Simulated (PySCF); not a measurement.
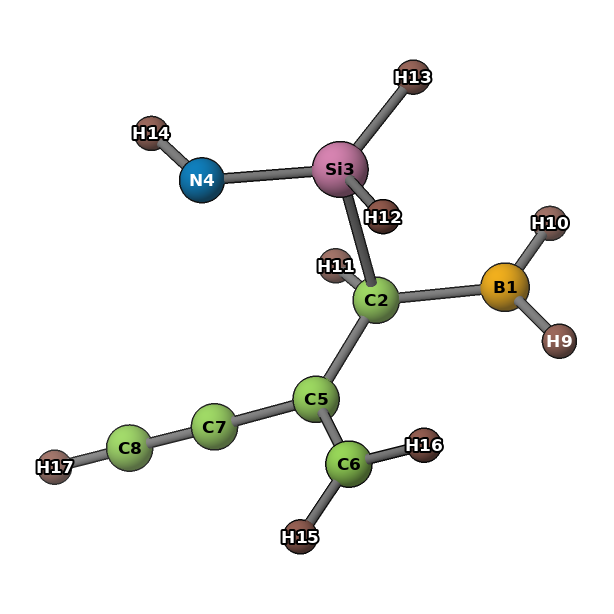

The species is neutral and a spin doublet. The computed structure is the end point of a GFN2-xTB optimisation. No frequency run is at hand to confirm it as a minimum. Method: UKS B3LYP, pcH-1 on B C H N Si, non-relativistic (PySCF 2.14.0).

Give the isotropic hyperfine couplings (Fermi-contact term alone) of B1, C2, Si3, N4, C5, C6, C7, C8, H9, H10, H11, H12, H13, H14, H15, H16, H17.

```
atom  isotope  a_iso (MHz)
  B1      11B          5.6
  C2      13C         21.2
 Si3     29Si         67.3
  N4      14N         23.0
  C5      13C        −10.0
  C6      13C          8.9
  C7      13C          2.5
  C8      13C          0.0
  H9       1H         −2.1
 H10       1H         −2.2
 H11       1H        −11.2
 H12       1H         34.5
 H13       1H         17.8
 H14       1H        −46.7
 H15       1H         −7.2
 H16       1H         −6.8
 H17       1H          0.1
```

The geometry is semi-empirical. Around B, Si such bond lengths and angles can be off by a tenth of an ångström or more and by several degrees, and values that hang on the shape move with them.

Timing: the PySCF run behind this (17 atoms in its input) took 95 s on one thread of Arm Neoverse V2, with a peak memory of 0.97 GiB. The host was shared with other jobs, which can slow a run.
